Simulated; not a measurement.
# Scatterers in a linear Cu chain, part 4 of 5

Aim: how strongly do single defects scatter electrons in this chain?

DFT LDA, plane waves, PAW; relaxation of a chain's period (the session's first sound run).

So far, conductance of the junction (G₀): step 5 (the open system, 14 atoms, spin none, defect H placed at …) 0.658.

## (7) Relaxing the junction, 13 atoms, spin collinear, defect one Cu replaced by Re

This step: DFT LDA, plane waves, PAW; relaxation of a junction in a chain, ends held.

System of this step: linear Cu chain, one Cu replaced by Re. The cell holds 13 atoms: 12 Cu and 1 Re. Its edges and angles: a = 7.500 Å, b = 7.500 Å, c = 29.135 Å, α = 90.0°, β = 90.0°, γ = 90.0°. Regions: held atoms, 7 atoms (7 Cu); free atoms, 6 atoms (5 Cu and 1 Re). Vacuum lies along a and b. The structure's axis is c.

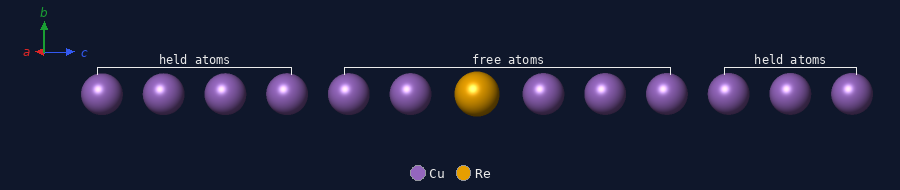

The cell of this step (copper purple, rhenium orange).

6 atoms at the defect are free to relax, while 7 stay where the perfect chain has them, so that the ends still repeat as a lead.

Input file input.yaml:

```yaml
crystal:
  lattice:
    - [7.5, 0.0, 0.0]
    - [0.0, 7.5, 0.0]
    - [0.0, 0.0, 29.1345090925]
  atoms:
    - { symbol: Cu, position: [0.5, 0.5, 0.0] }
    - { symbol: Cu, position: [0.5, 0.5, 0.076020103] }
    - { symbol: Cu, position: [0.5, 0.5, 0.152040207] }
    - { symbol: Cu, position: [0.5, 0.5, 0.22806031] }
    - { symbol: Cu, position: [0.5, 0.5, 0.304080413] }
    - { symbol: Cu, position: [0.5, 0.5, 0.380100517] }
    - { symbol: Re, position: [0.5, 0.5, 0.461989948], spin: 2.0 }
    - { symbol: Cu, position: [0.5, 0.5, 0.54387938] }
    - { symbol: Cu, position: [0.5, 0.5, 0.619899483] }
    - { symbol: Cu, position: [0.5, 0.5, 0.695919587] }
    - { symbol: Cu, position: [0.5, 0.5, 0.77193969] }
    - { symbol: Cu, position: [0.5, 0.5, 0.847959793] }
    - { symbol: Cu, position: [0.5, 0.5, 0.923979897] }
magnetization:
  spin_polarized: true
kpoints:
  mp_grid: { grid: [1, 1, 3] }
scf:
  occupations: { method: fermi_dirac, width: 0.05 }
hamiltonian:
  xc: lda
relax:
  constraints: [{ sites: [0, 1, 2, 3, 10, 11, 12] }]
  f_tol: 0.03
  max_steps: 40
```

Launch:

```sh
$ dft run input.yaml --threads 4 --pin off --max-ram 8192MiB --backend cpu --events-out ev --progress --plain --runs-dir out
```

Numbers of over 12 decimals in the logs are rounded to 6 here.

Output:

```text
[...]
Crystal: 13 atoms, lattice volume = 1638.816 Å³
Basis set: ecut = 420 eV, 32049 PW (Γ)
Bands: 147, of which v1, the nominal top of the filled ones, is band 122 counted from 1 (121 counted from 0)
Symmetry: 8 space group operations
k-points: 2 of 3 (time reversal used)
[...]
Starting moments: Σ|m| = 2 μB on 1 of 13 sites
[...]
SCF iter   1: F=—  HF=-89241.592501 eV  |F-HF|=—  |Δ(HF+E_count)|=         —  Δρ=3.52e-2 (↑3.24e-2 ↓3.52e-2)  dr2=5.28e1  dr2_m=3.78e-1  M=2.709 μB ∫|m|=2.929 μB  β_m=0.30  ethr=3.10e-3  ⟨swp⟩=7.0  Hψ=2478  notcnv=0  defer=2
[...]
SCF iter  16: F=-89237.963477 eV  HF=-89237.963492 eV  |F-HF|=1.40e-5  |Δ(HF+E_count)|=   1.09e-5  Δρ=1.83e-5 (↑1.83e-5 ↓1.61e-5)  dr2=1.70e-5  dr2_m=7.04e-7  M=5.184 μB ∫|m|=5.222 μB  ethr=9.26e-9  ⟨swp⟩=2.0  Hψ=2028  notcnv=0
SCF 1 converged in 16 iterations: F = -89237.963477 eV  dr2 = 1.70e-5
[...]
relax step   1: F+E_penalty+E_count = -89237.96347750 eV  Δ(F+E_penalty+E_count) = +0.000e0 eV  max|allowed force component| = 5.395e-1 eV/Å  Δτ_max = 0.0000 Å  (16 SCF iters, dr2 threshold 2.25e-5 eV, accepted)
[...]
Starting moments: Σ|m| = 2 μB on 1 of 13 sites; this step starts from the density that it was given
[...]
SCF iter   7: F=-89237.987930 eV  HF=-89237.987941 eV  |F-HF|=1.15e-5  |Δ(HF+E_count)|=   9.11e-7  Δρ=1.63e-5 (↑1.32e-5 ↓1.63e-5)  dr2=1.27e-5  dr2_m=9.16e-7  M=5.182 μB ∫|m|=5.219 μB  ethr=7.49e-9  ⟨swp⟩=3.0  Hψ=1521  notcnv=0
SCF 2 converged in 7 iterations: F = -89237.987930 eV  dr2 = 1.27e-5
[...]
relax step   2: F+E_penalty+E_count = -89237.98792961 eV  Δ(F+E_penalty+E_count) = -2.445e-2 eV  max|allowed force component| = 2.142e-1 eV/Å  Δτ_max = 0.0378 Å  (7 SCF iters, dr2 threshold 1.82e-5 eV, accepted)
SCF iter   1: F=—  HF=-89237.993400 eV  |F-HF|=—  |Δ(HF+E_count)|=         —  Δρ=6.28e-4 (↑2.07e-4 ↓6.28e-4)  dr2=6.16e-3  dr2_m=1.54e-3  M=5.177 μB ∫|m|=5.215 μB  β_m=0.65  ethr=2.22e-5  ⟨swp⟩=5.0  Hψ=1388  notcnv=0  defer=59
[...]
SCF iter   8: F=-89237.992059 eV  HF=-89237.992059 eV  |F-HF|=8.49e-7  |Δ(HF+E_count)|=   4.71e-7  Δρ=4.83e-6 (↑3.66e-6 ↓4.83e-6)  dr2=1.18e-6  dr2_m=1.18e-7  M=5.181 μB ∫|m|=5.217 μB  ethr=1.18e-9  ⟨swp⟩=3.0  Hψ=1375  notcnv=0
SCF 3 converged in 8 iterations: F = -89237.992059 eV  dr2 = 1.18e-6
relax step   3: F+E_penalty+E_count = -89237.99205863 eV  Δ(F+E_penalty+E_count) = -4.129e-3 eV  max|allowed force component| = 1.265e-2 eV/Å  Δτ_max = 0.0234 Å  (8 SCF iters, dr2 threshold 2.87e-6 eV, accepted)
[...]
SCF iter   7: F=-89237.992060 eV  HF=-89237.992060 eV  |F-HF|=6.37e-8  |Δ(HF+E_count)|=   2.48e-8  Δρ=1.24e-6 (↑6.36e-7 ↓1.24e-6)  dr2=6.53e-8  dr2_m=2.02e-9  M=5.183 μB ∫|m|=5.216 μB  ethr=4.12e-11  ⟨swp⟩=2.0  Hψ=1896  notcnv=0
SCF 4 converged in 7 iterations: F = -89237.992060 eV  dr2 = 6.53e-8
relax step   4: F+E_penalty+E_count = -89237.99205960 eV  Δ(F+E_penalty+E_count) = -9.710e-7 eV  max|allowed force component| = 1.283e-2 eV/Å  Δτ_max = 0.0000 Å  (7 SCF iters, accepted)
SCF converged after 7 iterations
Magnetization: 5.1829 μB (124.0915 up, 118.9085 down)
Absolute magnetization: 5.2213 μB (∫|ρ↑−ρ↓|, with the PAW one-centre terms)
[...]
Per-site moments (μB) at R_I (Å): [(-0.00153422, 0.913608), (-0.00140667, 0.913608), (-0.000146753, 0.913608), (0.00590908, 0.913608), (0.047058, 0.922620), (0.258761, 0.922620), (2.626295, 0.962304), (0.258685, 0.922582), (0.047240, 0.922582), (0.00623509, 0.920771), (-0.000105769, 0.913608), (-0.00130548, 0.913608), (-0.00154133, 0.913608)]
Free energy (F): -89237.992060 eV
[...]
Internal energy: -89237.858055 eV  (E = F + TS)
E sigma→0 (E₀):  -89237.925057 eV
Entropy (-TS):   -0.134004 eV (-10.308 meV/atom)
Fermi energy:    -3.267276 eV
[...]
--- Forces (eV/Å), atoms counted from 1 ---
  atom   1  Cu    -0.00000000     0.00000000    -0.00452386
  atom   2  Cu    -0.00000000     0.00000000    -0.00873352
  atom   3  Cu    -0.00000000    -0.00000000    -0.00493894
  atom   4  Cu     0.00000000     0.00000000     0.11105170
  atom   5  Cu     0.00000000     0.00000000     0.00040925
  atom   6  Cu    -0.00000000    -0.00000000    -0.01282692
  atom   7  Re     0.00000000    -0.00000000     0.00323792
  atom   8  Cu     0.00000000     0.00000000     0.00913776
  atom   9  Cu     0.00000000     0.00000000     0.00109364
  atom  10  Cu     0.00000000    -0.00000000     0.00425378
  atom  11  Cu    -0.00000000    -0.00000000    -0.10782585
  atom  12  Cu     0.00000000     0.00000000     0.00474641
  atom  13  Cu     0.00000000     0.00000000     0.00493644
  max |Σ_I F_I| component: 1.78e-5 eV/Å
--- Relaxed structure (4 steps of the walk, 4 accepted, 0 SCFs on fresh bases) ---
  F+E_penalty+E_count = -89237.99205960 eV   max|allowed force component| = 1.283e-2 eV/Å
  atoms:
    - { symbol: Cu, position: [0.5, 0.5, -1.9230771996204568e-10] }
    - { symbol: Cu, position: [0.5, 0.5, 0.076020] }
    - { symbol: Cu, position: [0.5, 0.5, 0.152040] }
    - { symbol: Cu, position: [0.5, 0.5, 0.228060] }
    - { symbol: Cu, position: [0.5, 0.5, 0.304854] }
    - { symbol: Cu, position: [0.5, 0.5, 0.381624] }
    - { symbol: Re, position: [0.5, 0.5, 0.461696] }
    - { symbol: Cu, position: [0.5, 0.5, 0.541779] }
    - { symbol: Cu, position: [0.5, 0.5, 0.618546] }
    - { symbol: Cu, position: [0.5, 0.5, 0.695324] }
    - { symbol: Cu, position: [0.5, 0.5, 0.771940] }
    - { symbol: Cu, position: [0.5, 0.5, 0.847960] }
    - { symbol: Cu, position: [0.5, 0.5, 0.923980] }
```

It took 45 s on 4 threads of AMD EPYC 9R45, shared host; peak memory 3.6 GiB; 2.3 min of CPU time.

Step by step:

```csv
step,energy less that of the first step (eV),largest force component (eV/Å)
1,0.0000,0.5395
2,-0.0245,0.2142
3,-0.0286,0.0127
4,-0.0286,0.0128
```

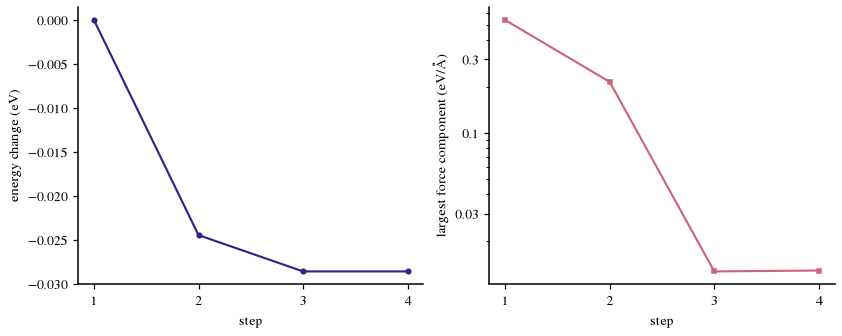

Energy and largest force along the relaxation.

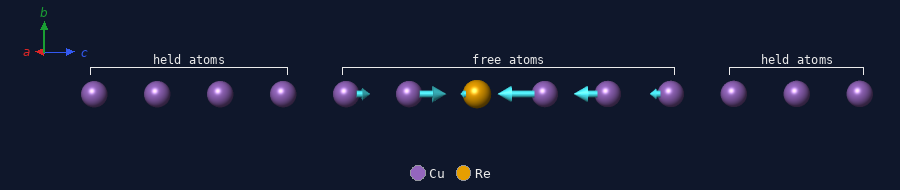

Displacements in the relaxation, exaggerated; the longest in the cell stands for 0.06 Å.

The atoms that moved most (Å):

```csv
atom,dx,dy,dz,length
Cu8,0.000,0.000,-0.061,0.061
Cu6,0.000,0.000,0.044,0.044
Cu9,0.000,0.000,-0.039,0.039
Cu5,0.000,0.000,0.023,0.023
Cu10,0.000,0.000,-0.017,0.017
Re7,0.000,0.000,-0.009,0.009
```

Numbers from this step:

- energy at zero smearing: -89237.9251 eV
- total moment: 5.183 μB
- absolute moment: 5.221 μB

Site moment by atom:

```csv
atom,site moment (μB)
Cu1,0.00
Cu2,0.00
Cu3,0.00
Cu4,0.01
Cu5,0.05
Cu6,0.26
Re7,2.63
Cu8,0.26
Cu9,0.05
Cu10,0.01
Cu11,0.00
Cu12,0.00
Cu13,0.00
```

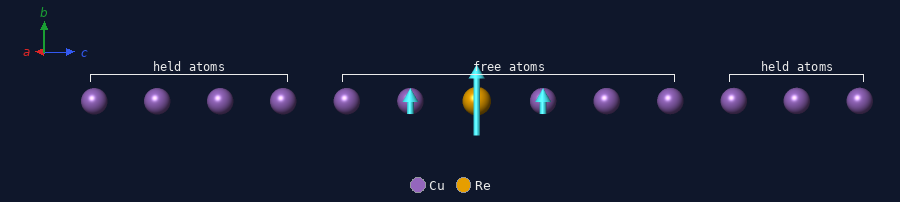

Site moment as arrows, the longest 2.63 μB. Up and down stand for the sign. Arrows give size and sign along the axis of quantisation, drawn up and down the page. Each arrow also spans its atom, so small moments look longer than they are.

The largest force component on a free atom ends at 0.013 eV/Å, under the limit of 0.03. Re ends nearest to Cu at 2.33 Å and Cu at 2.33 Å; its sphere holds +2.63 μB.

## (8) The open system, 13 atoms, spin collinear, defect one Cu replaced by Re

This step: DFT LDA, plane waves, PAW; transmission of a junction in a chain.

The transmission is computed for this geometry, now with spin, unlike the transmission run before, since moments are present or seeded here.

Input file input.yaml:

```yaml
crystal:
  lattice:
    - [7.5, 0.0, 0.0]
    - [0.0, 7.5, 0.0]
    - [0.0, 0.0, 29.1345090925]
  atoms:
    - { symbol: Cu, position: [0.5, 0.5, -2.0e-10] }
    - { symbol: Cu, position: [0.5, 0.5, 0.0760201033] }
    - { symbol: Cu, position: [0.5, 0.5, 0.1520402068] }
    - { symbol: Cu, position: [0.5, 0.5, 0.2280603098] }
    - { symbol: Cu, position: [0.5, 0.5, 0.3048540327] }
    - { symbol: Cu, position: [0.5, 0.5, 0.3816239593], spin: 0.26 }
    - { symbol: Re, position: [0.5, 0.5, 0.4616959819], spin: 2.63 }
    - { symbol: Cu, position: [0.5, 0.5, 0.5417792319], spin: 0.26 }
    - { symbol: Cu, position: [0.5, 0.5, 0.6185460321] }
    - { symbol: Cu, position: [0.5, 0.5, 0.6953236095] }
    - { symbol: Cu, position: [0.5, 0.5, 0.7719396898] }
    - { symbol: Cu, position: [0.5, 0.5, 0.8479597933] }
    - { symbol: Cu, position: [0.5, 0.5, 0.9239798968] }
magnetization:
  spin_polarized: true
kpoints:
  mp_grid: { grid: [1, 1, 5] }
scf:
  occupations: { method: fermi_dirac, width: 0.05 }
hamiltonian:
  xc: lda
output:
  transmission:
    e_range: [-2, 2]
    de: 0.035
    kmesh: [1, 1]
    reduced_basis: true
    leads: [[12, 0]]
  dos: { projected: true, e_range: [-4, 3] }
  write_potential: true
  write_density: true
  volumetric_format: npy
```

Output:

```text
[...]
Crystal: 13 atoms, lattice volume = 1638.816 Å³
Basis set: ecut = 420 eV, 32049 PW (Γ)
Bands: 148, of which v1, the nominal top of the filled ones, is band 122 counted from 1 (121 counted from 0)
Symmetry: 8 space group operations
[...]
k-points: 3 of 5 (time reversal used)
[...]
Starting moments: Σ|m| = 3.15 μB on 3 of 13 sites
[...]
SCF iter   1: F=—  HF=-89242.014473 eV  |F-HF|=—  |Δ(HF+E_count)|=         —  Δρ=3.34e-2 (↑3.22e-2 ↓3.34e-2)  dr2=4.67e1  dr2_m=4.10e-1  M=3.327 μB ∫|m|=4.141 μB  β_m=0.30  ethr=3.10e-3  ⟨swp⟩=7.0  Hψ=3698  notcnv=0  defer=6
[...]
SCF iter  27: F=-89237.997263 eV  HF=-89237.997263 eV  |F-HF|=4.15e-8  |Δ(HF+E_count)|=   6.85e-9  Δρ=8.23e-7 (↑7.45e-7 ↓8.23e-7)  dr2=5.13e-8  dr2_m=1.20e-9  M=5.063 μB ∫|m|=5.179 μB  ethr=4.12e-11  ⟨swp⟩=12.2  Hψ=3495  notcnv=0
SCF 1 converged in 27 iterations: F = -89237.997263 eV  dr2 = 5.13e-8
[...]
transmission: 74 of 444 steps passed
transmission: 111 of 444 steps passed
[...]
transmission: 444 of 444 steps passed
SCF converged after 27 iterations
Magnetization: 5.0627 μB (124.0313 up, 118.9687 down)
Absolute magnetization: 5.1832 μB (∫|ρ↑−ρ↓|, with the PAW one-centre terms)
[...]
Per-site moments (μB) at R_I (Å): [(-0.00861797, 0.913608), (-0.00826557, 0.913608), (-0.00601001, 0.913608), (0.00141495, 0.913608), (0.044348, 0.922620), (0.257523, 0.922620), (2.625614, 0.962304), (0.257459, 0.922582), (0.044559, 0.922582), (0.00172226, 0.920771), (-0.00595933, 0.913608), (-0.00815306, 0.913608), (-0.00863254, 0.913608)]
Free energy (F): -89237.997263 eV
[...]
Internal energy: -89237.869360 eV  (E = F + TS)
E sigma→0 (E₀):  -89237.933312 eV
Entropy (-TS):   -0.127903 eV (-9.839 meV/atom)
Fermi energy:    -3.276320 eV
[...]
--- Band table (eV; the first three rows and the last of 6) ---
  k-point 0 ↑: bands = [... 118 lower, -3.5444, -3.5415, -3.5415, -3.4308, -3.3722, -3.3722, -2.9127, -2.8814, ... 22 higher]
  k-point 1 ↑: bands = [... 118 lower, -3.5455, -3.5238, -3.5238, -3.4304, -3.3761, -3.3761, -3.1356, -2.6253, ... 22 higher]
  k-point 2 ↑: bands = [... 118 lower, -3.5031, -3.4998, -3.4998, -3.4296, -3.3837, -3.3837, -3.3375, -2.3252, ... 22 higher]
  k-point 2 ↓: bands = [... 118 lower, -3.3908, -3.2767, -2.5678, -2.5410, -2.5410, -2.3032, -2.2826, -2.2295, ... 22 higher]
--- Transmission ---
  basis      : 497 plane waves across, 37 finite elements along
  points     : 1, standing for a mesh of 1 x 1
[...]
filled         : 45.1 meV over the level at which it is neutral
    channels       : 1.000000e0 up, 1.000000e0 down
[...]
junction   : crystal 0 to crystal 0, 0.41 to 27.33 Å
    transmission   : 9.967881e-1 up, 9.993220e-1 down
    error estimate : 1.972696e-5 up, 2.848627e-5 down from the reduction of the transverse basis, at the most 1.486891e-3 at -0.705000 eV
    conductance    : 1.3804e14 S/m² at 300 K (1.3961e14 on every other energy)
[...]
resistance     : 7.1776e-4 Ω µm² beyond half of each lead's own
```

Elapsed: 73 s, on 4 threads; peak memory 4.9 GiB.

This step gave:

- energy at zero smearing: -89237.9333 eV
- total moment: 5.063 μB
- absolute moment: 5.183 μB
- transmission at the energy nearest the Fermi level, spin up: 0.9968
- transmission at the energy nearest the Fermi level, spin down: 0.9993
- channels at the energy nearest the Fermi level, spin up: 1
- channels at the energy nearest the Fermi level, spin down: 1
- step of the lead's Hamiltonian: 11.1 meV
- conductance of the junction: 1.002 G₀

The transmission by energy, zero at the Fermi level:

```csv
energy (eV),spin up,spin down
-2.000,0.509,0.625
-1.755,0.772,0.697
-1.510,0.964,0.214
-1.160,3.15,1.16
-1.125,3.34,1.15
-0.985,3.18,1.15
-0.495,2.19,1.10
-0.005,0.997,0.999
0.485,0.994,0.999
1.010,0.997,0.999
1.500,1.000,0.999
```

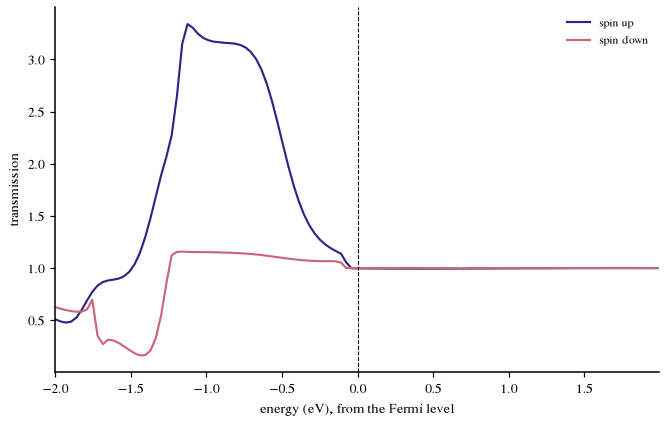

Transmission, plotted against energy.

Table of open channels of the lead by energy, zero at the Fermi level:

```csv
energy (eV),spin up,spin down
-2.000,3,3
-1.790,3,3
-1.615,3,3
-1.405,3,3
-1.195,4,4
-0.985,6,6
-0.810,6,6
-0.600,6,6
-0.390,4,4
-0.215,4,4
-0.005,1,1
0.205,1,1
0.415,1,1
0.590,1,1
0.800,1,1
1.010,1,1
1.185,1,1
1.395,1,1
1.605,1,1
1.815,1,1
```

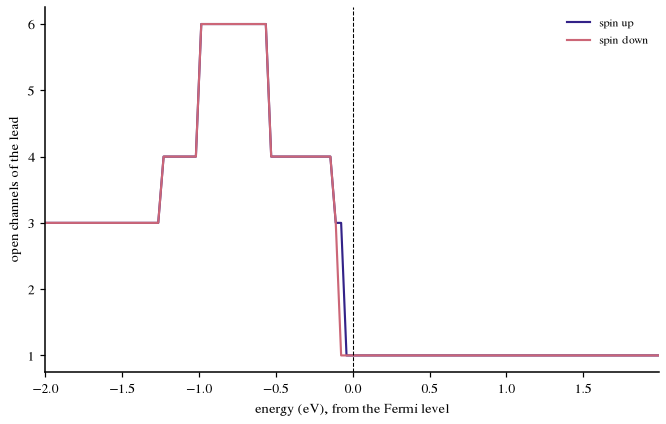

Open channels of the lead against energy.

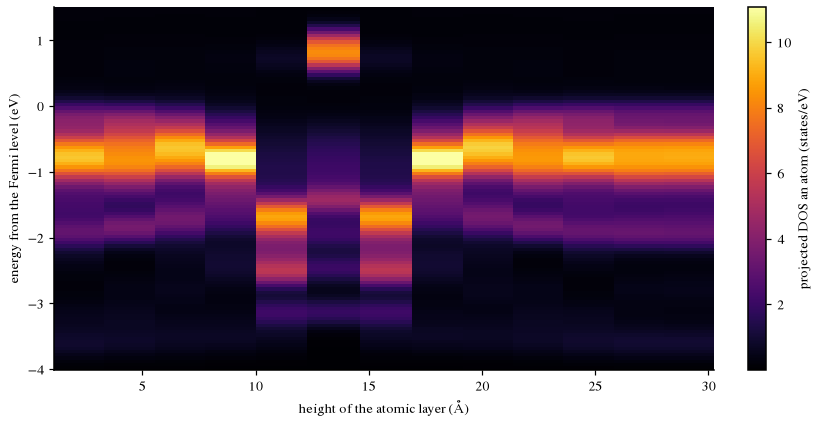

Projected DOS an atom over height of the atomic layer and energy from the Fermi level. Layers: Cu Cu Cu Cu Cu Re Cu Cu Cu Cu Cu Cu Cu (hydrogen named only where alone); broadened by a Gaussian of 0.15 eV, since few k-points sample the long cell.

The conductance is 1.00 G₀, with 1 spin-up and 1 spin-down channels open in the lead. The lead's Hamiltonian steps by 11.1 meV, which the program lets pass, though it counts in the error estimate.

(Continued in part 5 of 5.)

[Logs are printed without paths, hosts, clocks, repeated set-up lines and the standing remarks that a program may print on its own settings, such as how far it seeks lower states.]

[Hosts, paths, dates, database ids (printed as entryN), source tags and the programs' standing remarks are cut or masked in the printed files.]
